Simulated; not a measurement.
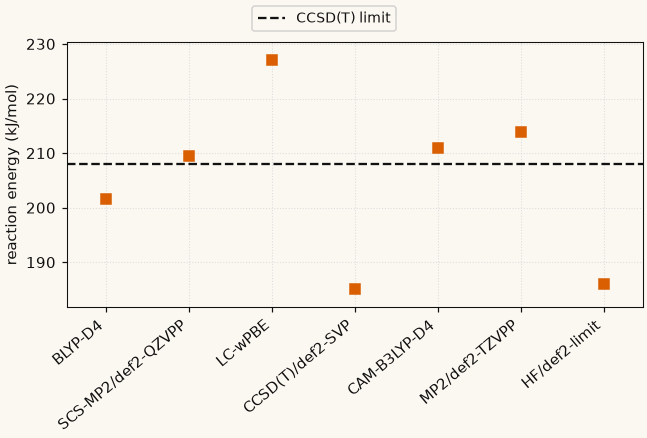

Electronic reaction energy of Si₂H₃Cl₂F (F[SiH2][SiH](Cl)Cl) → SiHCl₂F (F[SiH](Cl)Cl) + SiH₂ ([SiH2]) [singlet] (SMILES in brackets) at several levels (functionals in def2-TZVPP unless a basis is named), isolated molecules at PBE0-D4 triple-zeta geometries, minima by their frequencies, no zero-point or thermal terms. The line is frozen-core CCSD(T) at the basis limit (MP2 extrapolated from triple and quadruple zeta, plus CCSD(T) less MP2 in a smaller set). No dispersion term is added to LC-wPBE. The distance of SCS-MP2/def2-QZVPP, CCSD(T)/def2-SVP and MP2/def2-TZVPP to the limit includes basis error. The limit lies 9.8 kJ/mol from CCSD(T)/def2-TZVPP, so the line itself is uncertain by a part of that.

**Which level comes closest to the line (CCSD(T) limit), and which misses most?**

Closest SCS-MP2/def2-QZVPP (209.5 kJ/mol), against 208.0 kJ/mol; farthest CCSD(T)/def2-SVP (185.1 kJ/mol).

**What range do the values span, the line included?**

From 185.1 kJ/mol (CCSD(T)/def2-SVP) to 227.0 kJ/mol (LC-wPBE).

Note: one conformer of each flexible molecule.
